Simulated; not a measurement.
```xyz
6
charge 0, multiplicity 1
B     0.1052    1.3040    0.1784
C    -0.0132   -0.1630   -0.0226
C    -0.1117   -1.3835   -0.1898
Na   -0.2890   -3.5831   -0.4897
H     0.1080    2.0563   -0.7571
H     0.2007    1.7694    1.2809
```

Describe the molecule in this file.

It has 6 atoms: 2 carbon, 2 hydrogen, 1 boron and 1 sodium (C₂H₂BNa). All atoms lie on one plane. Coordination: 1 B trigonal planar; 2 C linear.

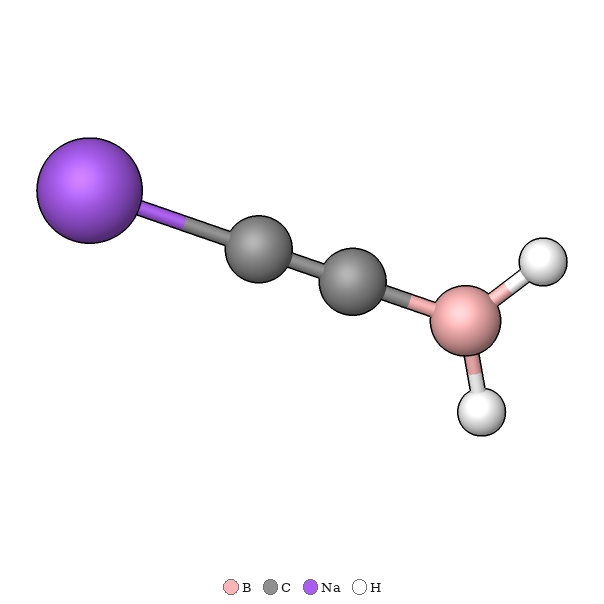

(Drawn from a calculation with the program.)

Run time: the B3LYP-D4/def2-TZVPP run behind this (6 atoms in its input) took 2.1 s of wall time on 2 threads of Arm Neoverse V2. The host was shared with other jobs. The program was a development build.
